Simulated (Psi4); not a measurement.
# HF/STO-3G run of CrCl2O2 (SMILES [O]=[Cr](=[O])([Cl])[Cl])

Aim: the energy change on altering one bond length of CrCl2O2 at HF/STO-3G, from 2 runs. 

Program for the calculation: Psi4 1.11.

5 further runs of the same task are left out: 4 that didn't finish, 1 set aside as unsound or not needed.

### 1 The system as given

CrCl2O2: 5 atoms, total charge 0, spin state singlet. As SMILES, `[O]=[Cr](=[O])([Cl])[Cl]`. Geometry: relaxed at PBE0-D4/def2-TZVP.

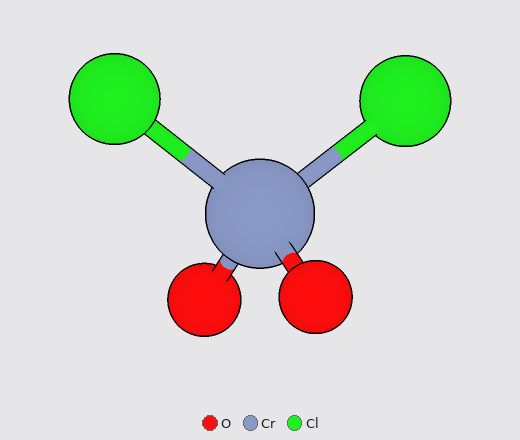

The structure, seen from a chosen angle (oxygen red, chromium light blue, chlorine green).

### 2 A single-point energy at HF/STO-3G

run.py

```python
import psi4

psi4.set_memory('2200 MB')
psi4.set_num_threads(1)
psi4.core.set_output_file('cl2cro2.out', False)

geom = psi4.geometry("""
0 1
O
Cr 1 1.536163
O 2 1.536175 1 108.96934
Cl 2 2.104385 1 109.28103 3 119.35059
Cl 2 2.104392 1 109.28086 3 -119.35028
units angstrom
symmetry c1
no_reorient
no_com
""")

psi4.set_options({
    'puream': True,
    'e_convergence': 1e-09,
    'd_convergence': 1e-08,
    'scf_type': 'pk',
})

e, wfn = psi4.energy("hf/STO-3G", molecule=geom, return_wfn=True)
psi4.oeprop(wfn, "WIBERG_LOWDIN_INDICES", "LOWDIN_CHARGES", "QUADRUPOLE", title="HF")
print(f'hf/STO-3G energy: {e:.10f} Eh')
for k, v in sorted(psi4.core.scalar_variables().items()):
    print(f'{k:45s} {v:18.10f}')
```

On the command line:

```bash
$ python run.py
```

cl2cro2.out:

```text
=> Loading Basis Set <=

    Name: STO-3G
    Role: ORBITAL
    Keyword: BASIS

         ---------------------------------------------------------
                                   SCF
                              RHF Reference
                        1 Threads,   2098 MiB Core
         ---------------------------------------------------------

  ==> Geometry <==

    Molecular point group: c1
    Full point group: C1

    Geometry (in Angstrom), charge = 0, multiplicity = 1:

       Center              X                  Y                   Z               Mass
    ------------   -----------------  -----------------  -----------------  -----------------
         O            0.000002914463    -0.291519726027    -1.744223903612    15.994914619570
         CR           0.000002914463    -0.291519726027    -0.208060903612    51.940506230000
         O            0.000002914463    -1.744269144283     0.291291435305    15.994914619570
         CL           1.731379368541     0.682094587614     0.486811005997    34.968852682000
         CL          -1.731386363677     0.682089469088     0.486807423766    34.968852682000

  Running in c1 symmetry.

  Rotational constants: A =      0.10819  B =      0.06492  C =      0.05344 [cm^-1]
  Rotational constants: A =   3243.40693  B =   1946.26674  C =   1602.06815 [MHz]
  Nuclear repulsion =  491.551570682728482

  Charge       = 0
  Multiplicity = 1
  Electrons    = 74
  Nalpha       = 37
  Nbeta        = 37

  ==> Algorithm <==

  SCF Algorithm Type is PK.
  DIIS enabled.
  MOM disabled.
  Fractional occupation disabled.
  Guess Type is SAD.
  Energy threshold   = 1.00e-09
  Density threshold  = 1.00e-08
  Integral threshold = 1.00e-12

  ==> Primary Basis <==

  Basis Set: STO-3G
    Blend: STO-3G
    Number of shells: 24
    Number of basis functions: 46
    Number of Cartesian functions: 47
    Spherical Harmonics?: true
    Max angular momentum: 2

  ==> Integral Setup <==

  Using in-core PK algorithm.
   Calculation information:
      Number of atoms:                   5
      Number of AO shells:              24
      Number of primitives:             72
      Number of atomic orbitals:        47
      Number of basis functions:        46

      Integral cutoff                 1.00e-12
      Number of threads:                 1

  Performing in-core PK
  Using 1169642 doubles for integral storage.
  We computed 32305 shell quartets total.
  Whereas there are 45150 unique shell quartets.

  ==> DiskJK: Disk-Based J/K Matrices <==

    J tasked:                  Yes
    K tasked:                  Yes
    wK tasked:                  No
    Memory [MiB]:             1573
    Schwarz Cutoff:          1E-12

  Minimum eigenvalue in the overlap matrix is 2.3126965499E-01.
  Reciprocal condition number of the overlap matrix is 1.1513024606E-01.
    Using symmetric orthogonalization.

  ==> Pre-Iterations <==

  SCF Guess: Superposition of Atomic Densities via on-the-fly atomic UHF (no occupation information).

   -------------------------
    Irrep   Nso     Nmo
   -------------------------
     A         46      46
   -------------------------
    Total      46      46
   -------------------------

  ==> Iterations <==

                        Total Energy        Delta E     RMS |[F,P]|

   @RHF iter SAD: -2086.80604636819544   -2.08681e+03   0.00000e+00
   @RHF iter   1: -2087.91957076949029   -1.11352e+00   3.12296e-02 ADIIS/DIIS
   @RHF iter   2: -2077.78684056181237    1.01327e+01   9.10652e-02 ADIIS/DIIS
   @RHF iter   3: -2088.46665041698498   -1.06798e+01   3.45640e-02 ADIIS/DIIS
   @RHF iter   4: -2089.27863232030450   -8.11982e-01   8.07163e-03 ADIIS/DIIS
   @RHF iter   5: -2089.33036722660927   -5.17349e-02   4.78610e-04 ADIIS/DIIS
   @RHF iter   6: -2089.33101196978714   -6.44743e-04   4.19726e-04 ADIIS/DIIS
   @RHF iter   7: -2089.33155637027039   -5.44400e-04   2.78618e-04 ADIIS/DIIS
   @RHF iter   8: -2089.33174939405853   -1.93024e-04   1.16906e-04 ADIIS/DIIS
   @RHF iter   9: -2089.33177293446170   -2.35404e-05   7.34352e-05 DIIS
   @RHF iter  10: -2089.33178222157494   -9.28711e-06   4.72137e-05 DIIS
   @RHF iter  11: -2089.33179089001169   -8.66844e-06   2.28985e-05 DIIS
   @RHF iter  12: -2089.33179489683789   -4.00683e-06   1.19153e-05 DIIS
   @RHF iter  13: -2089.33179662006296   -1.72323e-06   5.21809e-06 DIIS
   @RHF iter  14: -2089.33179691332498   -2.93262e-07   1.40668e-06 DIIS
   @RHF iter  15: -2089.33179693031252   -1.69875e-08   1.09603e-06 DIIS
   @RHF iter  16: -2089.33179693362354   -3.31102e-09   2.89409e-07 DIIS
   @RHF iter  17: -2089.33179693392367   -3.00133e-10   7.78782e-08 DIIS
   @RHF iter  18: -2089.33179693397460   -5.09317e-11   3.00421e-08 DIIS
   @RHF iter  19: -2089.33179693398051   -5.91172e-12   1.03409e-08 DIIS
   @RHF iter  20: -2089.33179693398279   -2.27374e-12   3.81255e-09 DIIS
  Energy and wave function converged.

  ==> Post-Iterations <==

    Orbital Energies [Eh]
    ---------------------

    Doubly Occupied:

       1A   -218.926947     2A   -103.698197     3A   -103.698190
       4A    -26.649518     5A    -22.915530     6A    -22.911308
       7A    -22.910914     8A    -20.353343     9A    -20.353084
      10A    -10.386275    11A    -10.385975    12A     -7.829492
      13A     -7.829254    14A     -7.824642    15A     -7.824637
      16A     -7.824592    17A     -7.824314    18A     -3.848617
      19A     -2.630997    20A     -2.624140    21A     -2.611107
      22A     -1.279390    23A     -1.264486    24A     -1.035934
      25A     -1.025063    26A     -0.583730    27A     -0.579997
      28A     -0.513979    29A     -0.512756    30A     -0.506628
      31A     -0.488888    32A     -0.480000    33A     -0.469679
      34A     -0.449849    35A     -0.413685    36A     -0.408942
      37A     -0.407108

    Virtual:

      38A      0.102595    39A      0.117274    40A      0.117981
      41A      0.175517    42A      0.179341    43A      0.422037
      44A      0.574797    45A      0.619686    46A      0.661485

    Final Occupation by Irrep:
              A
    DOCC [    37 ]
    NA   [    37 ]
    NB   [    37 ]

  @RHF Final Energy: -2089.33179693398279

   => Energetics <=

    Nuclear Repulsion Energy =            491.5515706827284816
    One-Electron Energy =               -3857.2043605383164504
    Two-Electron Energy =                1276.3209929216047840
    Total Energy =                      -2089.3317969339832416

Computation Completed

Properties will be evaluated at   0.000000,   0.000000,   0.000000 [a0]

Properties computed using the SCF density matrix

 Multipole Moments:

 ------------------------------------------------------------------------------------
     Multipole            Electronic (a.u.)      Nuclear  (a.u.)        Total (a.u.)
 ------------------------------------------------------------------------------------

 L = 1.  Multiply by 2.5417464519 to convert [e a0] to [Debye]
 Dipole X            :          0.0000192           -0.0000044            0.0000147
 Dipole Y            :         -0.3225653           -0.1732036           -0.4957690
 Dipole Z            :         -0.2302501           -0.1236034           -0.3538536
 Magnitude           :                                                    0.6090971

 ------------------------------------------------------------------------------------

	total time  =          1 seconds =       0.02 minutes

Properties will be evaluated at   0.000000,   0.000000,   0.000000 [a0]

Properties computed using the HF density matrix

 Multipole Moments:

 ------------------------------------------------------------------------------------
     Multipole            Electronic (a.u.)      Nuclear  (a.u.)        Total (a.u.)
 ------------------------------------------------------------------------------------

 L = 1.  Multiply by 2.5417464519 to convert [e a0] to [Debye]
 Dipole X            :          0.0000192           -0.0000044            0.0000147
 Dipole Y            :         -0.3225653           -0.1732036           -0.4957690
 Dipole Z            :         -0.2302501           -0.1236034           -0.3538536
 Magnitude           :                                                    0.6090971

 L = 2.  Multiply by 1.3450342976 to convert [e a0^2] to [Debye ang]
 Quadrupole XX       :       -404.7184377          363.9677319          -40.7507058
 Quadrupole XY       :         -0.0000054            0.0000060            0.0000006
 Quadrupole XZ       :          0.0000037           -0.0000031            0.0000006
 Quadrupole YY       :       -190.4781446          153.1192714          -37.3588732
 Quadrupole YZ       :        -46.0033424           45.5254627           -0.4778797
 Quadrupole ZZ       :       -158.8525894          121.8222884          -37.0303010
 Traceless XX        :       -153.3687138          150.9979680           -2.3707458
 Traceless YY        :         60.8715793          -59.8504925            1.0210868
 Traceless ZZ        :         92.4971345          -91.1474755            1.3496590

 ------------------------------------------------------------------------------------
  Lowdin Charges: (a.u.)
   Center  Symbol    Alpha    Beta     Spin     Total
       1     O     4.04879  4.04879  0.00000 -0.09758
       2    CR    11.70568 11.70568  0.00000  0.58864
       3     O     4.04879  4.04879  0.00000 -0.09758
       4    CL     8.59837  8.59837  0.00000 -0.19674
       5    CL     8.59837  8.59837  0.00000 -0.19675

  Total alpha = 37.00000, Total beta = 37.00000, Total charge =  0.00000

  Wiberg Bond Indices using Orthogonal Lowdin Orbitals:

  Irrep: 1 Size: 5 x 5

                 1                   2                   3                   4                   5

    1     0.00000000000000     2.51442482155952     0.09584801146908     0.03197816422685     0.03197778029817
    2     2.51442482155952     0.00000000000000     2.51440856406617     1.14521315686777     1.14520703063031
    3     0.09584801146908     2.51440856406617     0.00000000000000     0.03197808155522     0.03197769820067
    4     0.03197816422685     1.14521315686777     0.03197808155522     0.00000000000000     0.01518177081508
    5     0.03197778029817     1.14520703063031     0.03197769820067     0.01518177081508     0.00000000000000

  Atomic Valences:

 #  #
 Irrep: 1
      1:    2.674228777553626
      2:    7.319253573123777
      3:    2.674212355291138
      4:    1.224351173464919
      5:    1.224344279944222
```

The script printed:

```text
hf/STO-3G energy: -2089.3317969340 Eh
CURRENT ENERGY                                  -2089.3317969340
CURRENT REFERENCE ENERGY                        -2089.3317969340
DD SOLVATION ENERGY                                 0.0000000000
HF KINETIC ENERGY                                2066.5682887294
HF POTENTIAL ENERGY                             -4155.9000856634
HF TOTAL ENERGY                                 -2089.3317969340
HF VIRIAL RATIO                                     2.0110151251
NUCLEAR REPULSION ENERGY                          491.5515706827
ONE-ELECTRON ENERGY                             -3857.2043605383
PCM POLARIZATION ENERGY                             0.0000000000
PE ENERGY                                           0.0000000000
SCF ITERATION ENERGY                            -2089.3317969340
SCF ITERATIONS                                     20.0000000000
SCF TOTAL ENERGY                                -2089.3317969340
TWO-ELECTRON ENERGY                              1276.3209929216
```

Run time: 1.8 s. Hardware: 1 thread of Intel Xeon Platinum 8488C (Sapphire Rapids), shared host; peak memory 0.2 GiB.

(Continued in part 2 of 2.)
